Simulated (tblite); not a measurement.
## C₅H₇F₃O₂: geometry relaxation

C₅H₇F₃O₂, SMILES FC(F)(F)C1OCCCO1, computed with GFN2-xTB geometry optimisation, gas phase (tblite 0.8.0).

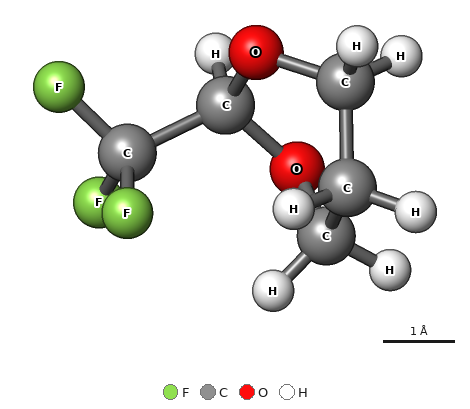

Fig. 1: The structure as given in the input (ball-and-stick view, seen at a tilt). Bond lengths as drawn: C–C 1.51 to 1.56 Å, C–F 1.35 to 1.37 Å, C–H 1.08 to 1.11 Å and C–O 1.42 to 1.44 Å.

## Input file
```
{"job": {"xc": "GFN2-xTB", "basis": "xTB", "kind": "relax"}, "charge": 0, "multiplicity": 1}
F      2.583700     1.535200     0.887300
C      1.965000     0.665500     0.041200
F      2.958000    -0.102200    -0.495700
F      1.408400     1.387600    -0.959400
C      0.927200    -0.216600     0.807600
O     -0.124600     0.582300     1.383400
C     -1.421100     0.200900     0.955100
C     -1.461800     0.093500    -0.547300
C     -0.422600    -0.914600    -1.029100
O      0.419700    -1.324200     0.038300
H      1.455400    -0.669100     1.643500
H     -2.130900     0.955900     1.308200
H     -1.700200    -0.746700     1.451400
H     -2.462200    -0.192700    -0.905500
H     -1.244400     1.074900    -0.992600
H      0.166000    -0.509600    -1.844700
H     -0.922700    -1.807800    -1.406300
```

The first line tells a small driver script what to run in tblite; the rest is the geometry in Å.

Command:
```bash
OMP_NUM_THREADS=1 python <driver script> task.json out
```

## Log
```
step      E/eV     max force
  0    -996.09314    1.824
  1    -996.21805    0.647
  2    -996.25172    0.504
  3    -996.27162    0.388
  4    -996.29195    0.300
  5    -996.30195    0.283
  6    -996.31012    0.169
  7    -996.31356    0.140
  8    -996.31532    0.082
  9    -996.31628    0.083
 10    -996.31709    0.069
 11    -996.31782    0.078
 12    -996.31847    0.072
 13    -996.31904    0.059
 14    -996.31957    0.066
 15    -996.32007    0.073
 16    -996.32049    0.047
 17    -996.32080    0.043
 18    -996.32106    0.038
 19    -996.32106    0.038
 20    -996.32118    0.035
 21    -996.32145    0.033
 22    -996.32154    0.033
 23    -996.32178    0.029
 24    -996.32197    0.035
 25    -996.32220    0.037
 26    -996.32240    0.037
 27    -996.32265    0.038
 28    -996.32293    0.042
 29    -996.32323    0.043
 30    -996.32351    0.054
 31    -996.32381    0.061
 32    -996.32416    0.058
 33    -996.32452    0.043
 34    -996.32482    0.033
 35    -996.32507    0.034
 36    -996.32534    0.045
 37    -996.32568    0.047
 38    -996.32604    0.049
 39    -996.32635    0.045
 40    -996.32657    0.034
 41    -996.32674    0.031
 42    -996.32687    0.030
 43    -996.32700    0.026
 44    -996.32711    0.027
 45    -996.32722    0.031
 46    -996.32733    0.024
 47    -996.32745    0.030
 48    -996.32760    0.032
 49    -996.32776    0.039
 50    -996.32794    0.043
 51    -996.32812    0.043
 52    -996.32828    0.035
 53    -996.32842    0.038
 54    -996.32854    0.036
 55    -996.32861    0.023
 56    -996.32864    0.018
 57    -996.32867    0.013
 58    -996.32869    0.014
 59    -996.32871    0.010
 60    -996.32872    0.006
 61    -996.32873    0.007
 62    -996.32873    0.006
 63    -996.32874    0.005
 64    -996.32874    0.006
 65    -996.32875    0.007
 66    -996.32876    0.009
 67    -996.32876    0.008
 68    -996.32877    0.007
 69    -996.32878    0.008
 70    -996.32879    0.009
 71    -996.32880    0.011
 72    -996.32882    0.012
 73    -996.32883    0.010
 74    -996.32884    0.008
 75    -996.32885    0.007
 76    -996.32886    0.009
 77    -996.32887    0.009
 78    -996.32888    0.008
 79    -996.32889    0.007
 80    -996.32890    0.009
 81    -996.32892    0.008
 82    -996.32893    0.006
 83    -996.32893    0.004
```

## Trajectory as extended XYZ (Å, eV, eV/Å), 6 of the 12 frames kept, from step=0 to step=83
```
17
Properties=species:S:1:pos:R:3:forces:R:3 step=0 energy=-996.09314
F     2.5837    1.5352    0.8873   -0.5770  -0.6160  -0.6960
C     1.9650    0.6655    0.0412    0.1950   0.1330  -0.0110
F     2.9580   -0.1022   -0.4957   -0.8820   0.6060   0.3010
F     1.4084    1.3876   -0.9594    0.5330  -0.3400   0.5830
C     0.9272   -0.2166    0.8076   -1.5080  -0.8100  -0.2990
O    -0.1246    0.5823    1.3834    0.9270  -0.1660  -0.6130
C    -1.4211    0.2009    0.9551   -0.2390  -0.2380   0.4480
C    -1.4618    0.0935   -0.5473   -0.6150   0.4380  -0.8990
C    -0.4226   -0.9146   -1.0291   -0.1740  -0.2290   0.0100
O     0.4197   -1.3242    0.0383    0.8290   1.4370   0.7570
H     1.4554   -0.6691    1.6435    0.3560  -0.1910   0.1540
H    -2.1309    0.9559    1.3082    0.3500   0.1300   0.0410
H    -1.7002   -0.7467    1.4514    0.1170   0.0060  -0.2530
H    -2.4622   -0.1927   -0.9055    0.2320   0.0380   0.2600
H    -1.2444    1.0749   -0.9926   -0.0090  -0.0900   0.2380
H     0.1660   -0.5096   -1.8447    0.2660   0.1380  -0.2580
H    -0.9227   -1.8078   -1.4063    0.2000  -0.2460   0.2380
17
Properties=species:S:1:pos:R:3:forces:R:3 step=15 energy=-996.32007
F     2.5312    1.5040    0.8975    0.0020   0.0030   0.0160
C     1.9265    0.6537    0.0638    0.0170   0.0110   0.0090
F     2.8868   -0.0949   -0.4959   -0.0150   0.0070  -0.0210
F     1.3882    1.3889   -0.9168   -0.0160   0.0090   0.0290
C     0.8999   -0.2383    0.8193    0.0310   0.0060  -0.0220
O    -0.0969    0.5991    1.3409    0.0310  -0.0490  -0.0440
C    -1.4036    0.2104    0.9399    0.0050  -0.0030  -0.0120
C    -1.4761    0.1171   -0.5824   -0.0080  -0.0110  -0.0080
C    -0.4222   -0.9075   -1.0371    0.0180   0.0020   0.0180
O     0.4429   -1.2792    0.0410   -0.0020   0.0340   0.0360
H     1.4685   -0.7000    1.6467   -0.0260  -0.0030  -0.0220
H    -2.0575    0.9846    1.3381   -0.0140   0.0050  -0.0140
H    -1.6545   -0.7577    1.3934   -0.0160   0.0070  -0.0040
H    -2.4719   -0.1895   -0.8953   -0.0210   0.0000   0.0130
H    -1.2634    1.0992   -1.0070    0.0270  -0.0160   0.0150
H     0.1670   -0.5219   -1.8761    0.0180  -0.0180  -0.0040
H    -0.8719   -1.8559   -1.3350   -0.0290   0.0150   0.0160
17
Properties=species:S:1:pos:R:3:forces:R:3 step=30 energy=-996.32351
F     2.5446    1.4848    0.9170    0.0010  -0.0150  -0.0030
C     1.9238    0.6632    0.0656    0.0010   0.0010  -0.0100
F     2.8710   -0.0675   -0.5375   -0.0060  -0.0200   0.0110
F     1.3728    1.4306   -0.8823   -0.0490   0.0070   0.0220
C     0.9031   -0.2429    0.8160    0.0050   0.0140  -0.0060
O    -0.0962    0.5911    1.3385    0.0200  -0.0170   0.0090
C    -1.4050    0.2107    0.9348    0.0160   0.0070   0.0110
C    -1.4703    0.1128   -0.5867    0.0170   0.0010   0.0100
C    -0.4231   -0.9213   -1.0335    0.0070  -0.0070   0.0080
O     0.4452   -1.2863    0.0440    0.0110   0.0260   0.0100
H     1.4740   -0.7035    1.6422   -0.0190   0.0100  -0.0110
H    -2.0540    0.9964    1.3191   -0.0010  -0.0010   0.0110
H    -1.6700   -0.7485    1.3987   -0.0030  -0.0030  -0.0240
H    -2.4698   -0.1810   -0.9033    0.0290   0.0150  -0.0040
H    -1.2374    1.0943   -1.0018   -0.0120  -0.0170  -0.0320
H     0.1685   -0.5525   -1.8788   -0.0050   0.0040  -0.0010
H    -0.8841   -1.8683   -1.3167   -0.0120  -0.0080   0.0010
17
Properties=species:S:1:pos:R:3:forces:R:3 step=52 energy=-996.32828
F     2.5984    1.4303    0.9084   -0.0010   0.0150   0.0130
C     1.8900    0.6780    0.0616   -0.0020   0.0020   0.0010
F     2.7690   -0.0294   -0.6600   -0.0090  -0.0320  -0.0110
F     1.2803    1.5141   -0.7859   -0.0020   0.0200  -0.0170
C     0.9046   -0.2490    0.8339   -0.0110  -0.0040   0.0080
O    -0.1031    0.5597    1.3784    0.0010   0.0150   0.0050
C    -1.4059    0.2148    0.9246    0.0070   0.0010   0.0050
C    -1.4305    0.1222   -0.5984   -0.0040  -0.0070   0.0040
C    -0.4075   -0.9463   -1.0157    0.0090   0.0010   0.0020
O     0.4550   -1.3005    0.0700   -0.0030  -0.0090   0.0070
H     1.4965   -0.6946    1.6515   -0.0030  -0.0020  -0.0010
H    -2.0511    1.0104    1.2955    0.0120   0.0030   0.0030
H    -1.7078   -0.7420    1.3707   -0.0010  -0.0080  -0.0140
H    -2.4279   -0.1455   -0.9409   -0.0140   0.0010  -0.0030
H    -1.1662    1.0944   -1.0158    0.0100  -0.0120   0.0060
H     0.1935   -0.6157   -1.8704   -0.0040   0.0120  -0.0090
H    -0.8944   -1.8888   -1.2720    0.0160   0.0030   0.0000
17
Properties=species:S:1:pos:R:3:forces:R:3 step=67 energy=-996.32876
F     2.6027    1.4290    0.8981    0.0000  -0.0040   0.0020
C     1.8866    0.6760    0.0581    0.0020   0.0020  -0.0010
F     2.7567   -0.0437   -0.6633   -0.0060   0.0020   0.0000
F     1.2801    1.5130   -0.7919    0.0030  -0.0020   0.0020
C     0.9014   -0.2460    0.8377    0.0060   0.0040  -0.0030
O    -0.1067    0.5615    1.3817    0.0010   0.0050  -0.0010
C    -1.4078    0.2130    0.9261   -0.0010  -0.0020  -0.0010
C    -1.4302    0.1222   -0.5970    0.0010  -0.0020  -0.0030
C    -0.4032   -0.9431   -1.0143    0.0020   0.0000   0.0000
O     0.4528   -1.2995    0.0757   -0.0020  -0.0010   0.0030
H     1.4956   -0.6888    1.6550   -0.0020  -0.0020   0.0020
H    -2.0552    1.0059    1.2983    0.0030   0.0030   0.0010
H    -1.7073   -0.7465    1.3678    0.0000  -0.0040   0.0010
H    -2.4274   -0.1436   -0.9419    0.0000  -0.0060  -0.0030
H    -1.1632    1.0945   -1.0118   -0.0020   0.0010   0.0000
H     0.2012   -0.6053   -1.8642   -0.0020   0.0020   0.0010
H    -0.8834   -1.8865   -1.2786   -0.0020   0.0040   0.0000
17
Properties=species:S:1:pos:R:3:forces:R:3 step=83 energy=-996.32893
F     2.6241    1.4096    0.8974    0.0010   0.0010  -0.0010
C     1.8885    0.6744    0.0585    0.0000   0.0000  -0.0010
F     2.7403   -0.0486   -0.6807    0.0020   0.0000   0.0000
F     1.2819    1.5267   -0.7757   -0.0010   0.0010   0.0000
C     0.9001   -0.2423    0.8400    0.0010   0.0000   0.0000
O    -0.1086    0.5700    1.3760   -0.0010  -0.0020   0.0020
C    -1.4092    0.2144    0.9246   -0.0010   0.0000  -0.0020
C    -1.4335    0.1183   -0.5985    0.0010  -0.0010   0.0000
C    -0.3994   -0.9414   -1.0133   -0.0020   0.0000  -0.0010
O     0.4516   -1.2976    0.0803   -0.0030   0.0000   0.0000
H     1.4899   -0.6836    1.6612    0.0010   0.0000   0.0020
H    -2.0586    1.0062    1.2957    0.0010   0.0020  -0.0030
H    -1.7041   -0.7449    1.3702    0.0020   0.0000   0.0000
H    -2.4291   -0.1563   -0.9416    0.0010  -0.0010   0.0030
H    -1.1743    1.0915   -1.0165    0.0020  -0.0030   0.0000
H     0.2078   -0.5986   -1.8591    0.0000   0.0030   0.0030
H    -0.8743   -1.8858   -1.2831   -0.0020   0.0010  -0.0010
```

## Summary

```json
{"quantity": "outcome", "value": "converged"}
{"quantity": "total energy", "value": "−996.3289 eV"}
{"quantity": "hardware", "value": "1 CPU thread, shared host"}
{"quantity": "wall time", "value": "0.57 s"}
{"quantity": "peak memory", "value": "0.17 GiB"}
```

Hardware used: one thread of Arm Neoverse V1. The machine was shared with other jobs.
